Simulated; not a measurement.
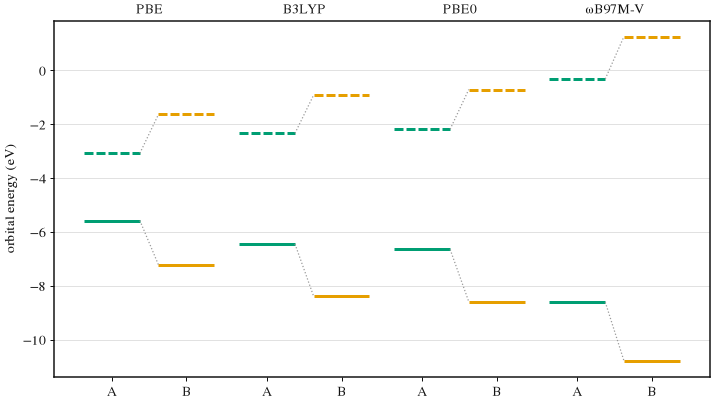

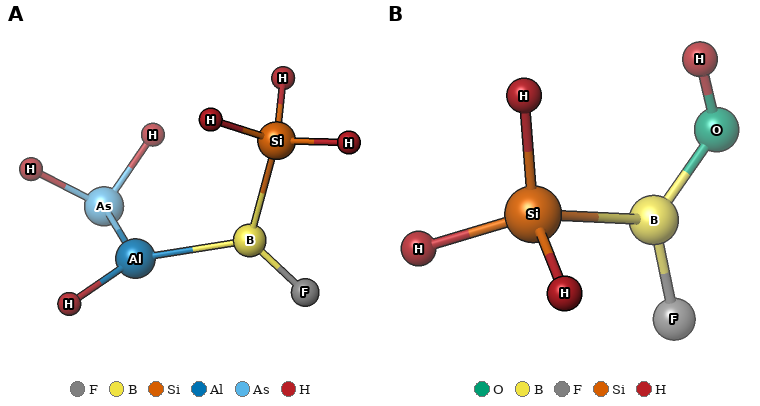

One change: A, AlBSiAsH₆F (SMILES F[B]([SiH3])[AlH][AsH2]), becomes B, BSiH₄OF (SMILES OB(F)[SiH3]). AlAsH₃ (bound through Al) on B is replaced by OH. HOMO (solid) and LUMO (dashed) computed in def2-TZVPP at PBE0-D4/def2-TZVP geometries, both minima by their frequencies, gas phase. Empty levels above zero depend strongly on the basis.

Q: What does the change do to HOMO and LUMO?

A: PBE: the HOMO falls by 1.65 eV, the LUMO rises by 1.44 eV, and the separation goes from 2.50 to 5.60 eV. B3LYP: the HOMO falls by 1.94 eV, the LUMO rises by 1.42 eV, and the separation goes from 4.12 to 7.48 eV. PBE0: the HOMO falls by 1.94 eV, the LUMO rises by 1.47 eV, and the separation goes from 4.47 to 7.88 eV. ωB97M-V: the HOMO falls by 2.17 eV, the LUMO rises by 1.57 eV, and the separation goes from 8.29 to 12.04 eV.

Q: Do the functionals agree on the effect?

A: They agree on the direction for both levels; the HOMO shift lies between −2.17 and −1.65 eV and the LUMO shift between 1.42 and 1.57 eV, while the separations themselves differ by up to 6.4 eV between functionals.

Known limits of this run: one conformer of each flexible molecule.
